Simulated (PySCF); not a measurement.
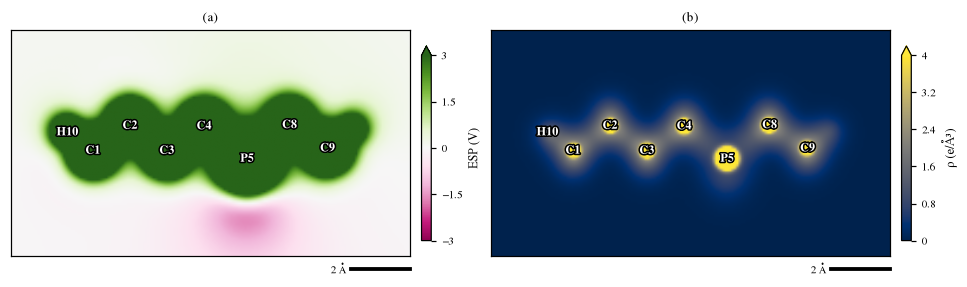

*C7H17OP. (a) molecular electrostatic potential; (b) total electron density on the plane of atoms C3, C4 and P5.*

Geometry: GFN2-xTB.

Theory: PySCF, PBE0/pcSseg-1, SCF density, gas phase, non-relativistic.

```yaml
atoms:
  - { symbol: C, position_ang: [4.1159, 0.1090, 0.0094] }
  - { symbol: C, position_ang: [2.8219, 0.1117, 0.8144] }
  - { symbol: C, position_ang: [1.5929, 0.0997, -0.0917] }
  - { symbol: C, position_ang: [0.2917, 0.0922, 0.7000] }
  - { symbol: P, position_ang: [-1.1362, 0.2684, -0.4541] }
  - { symbol: C, position_ang: [-1.2543, -1.3287, -1.3509] }
  - { symbol: O, position_ang: [-1.0247, 1.4229, -1.3548] }
  - { symbol: C, position_ang: [-2.6147, 0.3393, 0.6508] }
  - { symbol: C, position_ang: [-3.8762, 0.5218, -0.1785] }
  - { symbol: H, position_ang: [4.9782, 0.1104, 0.6721] }
  - { symbol: H, position_ang: [4.1694, 0.9894, -0.6268] }
  - { symbol: H, position_ang: [4.1704, -0.7740, -0.6241] }
  - { symbol: H, position_ang: [2.7914, 0.9984, 1.4517] }
  - { symbol: H, position_ang: [2.7969, -0.7659, 1.4660] }
  - { symbol: H, position_ang: [1.5982, 0.9816, -0.7366] }
  - { symbol: H, position_ang: [1.6337, -0.7808, -0.7378] }
  - { symbol: H, position_ang: [0.1951, -0.8144, 1.2983] }
  - { symbol: H, position_ang: [0.2596, 0.9550, 1.3717] }
  - { symbol: H, position_ang: [-1.3088, -2.1775, -0.6766] }
  - { symbol: H, position_ang: [-0.3818, -1.4158, -1.9949] }
  - { symbol: H, position_ang: [-2.1390, -1.2944, -1.9829] }
  - { symbol: H, position_ang: [-2.6711, -0.5507, 1.2775] }
  - { symbol: H, position_ang: [-2.4643, 1.2097, 1.2953] }
  - { symbol: H, position_ang: [-3.7212, 1.3230, -0.8990] }
  - { symbol: H, position_ang: [-4.1210, -0.3878, -0.7230] }
  - { symbol: H, position_ang: [-4.7230, 0.7802, 0.4546] }
```

### What does the map show?

Atoms in the plane: C, P and H.
C–C (1.52 Å): ρ is about 1.6 e/Å³ halfway.
C–P (1.84 Å): ρ is about 1.2 e/Å³ halfway.
C–H (1.09 Å): the density is about 2 e/Å³ at the midpoint.
Outside the dense part of the molecule the potential is most negative (−1.6 V) near O7, which lies off the plane.

Cost: the PBE0/pcSseg-1 NMR shielding run behind this (26 atoms in its input) took 81 s of wall time on one thread of Arm Neoverse V1, with a peak memory of 1.2 GiB. The host was shared, so the time is rough.
